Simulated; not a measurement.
# Screening of a field by five layers of AlAs(110)

Five layers of AlAs(110) in a weak electric field along the normal (PBE in the unnamed code), with the atoms relaxed in the field. The curve is the change of the local field over that of the applied one, averaged over planes and then over 2.0 Å along z; ticks mark the 7 atomic layers.

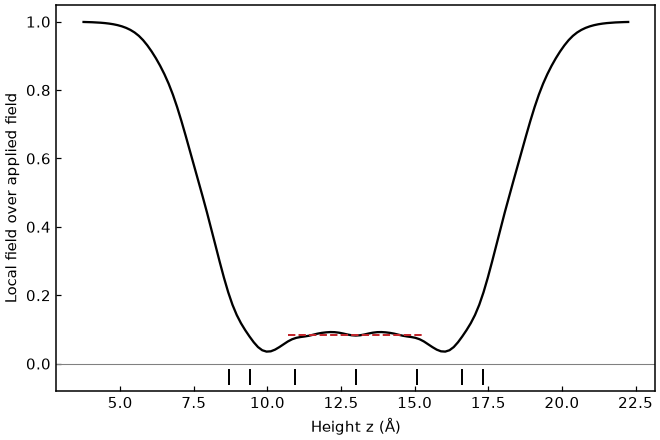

At the edges of the plot the field comes close to the applied one. In the middle it averages 0.08 of the applied field (dashed), whose inverse, about 12, is a rough figure for the permittivity of the interior across the layers, from electrons and atoms together.

Unless a measurement is named, the values are calculated.

Wall times in the study that this comes from, which may hold more runs than are used here (unnamed code, relaxation of atoms, PBE, AlAs, 10 atoms, k-mesh 8×6×1, cutoff 420 eV): 2 runs, 23 to 24 s each, on 4 threads of AMD EPYC 9R14 (Zen 4), shared host.
